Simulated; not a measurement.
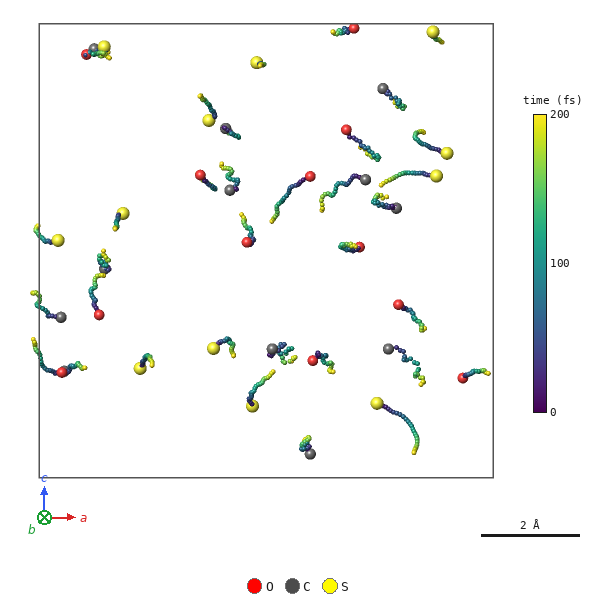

First-principles dynamics of a periodic cell with 12 OCS at 1.502 g/cm³, 200 fs long. It starts from the last geometry of an earlier run, with fresh velocities. Dots mark each atom's position at evenly spaced times, coloured by time; spheres stand at the starting positions. Seen along the b axis in the simulation cell.

Method: DFT PBEsol, scalar-relativistic, plane waves, PAW. Set-up: plane-wave cutoff 420 eV; k-point mesh 1 × 1 × 1; Fermi-Dirac smearing 0.05 eV; low-accuracy preset; Nosé-Hoover thermostat (NVT); set temperature 400 K; time step 1 fs; thermostat time 3.0 fs.

Describe the motion.

In the second half of the run the atoms are, in the root-mean-square, this far from where they began (common drift taken out): S 0.72 Å, O 0.69 Å, C 0.56 Å. The heavy atoms stay within a fraction of a molecule's size of their starting places; so short a run doesn't tell a liquid from a solid. Over the second half the temperature averages 400 K (spread ±32 K). The potential energy still changes at the end, so equilibrium isn't shown. The potential energy in the second half lies on average 3.0 meV per atom above the first frame. The thermostat's time constant is so short that it disturbs the motion.

Limits of the set-up: the program's low-accuracy preset was used.

The PBEsol dynamics run behind this (36 atoms in its input) took 11 min (wall time) on 2 threads of Intel Xeon Platinum 8259CL (Skylake/Cascade Lake), with a peak memory of 0.78 GiB. Launch command: `dft run input.yaml --threads 2 --pin off --max-ram 5120MiB --backend cpu --events-out ev --progress --plain --runs-dir out`. The host was shared with other jobs. The program was a development build.
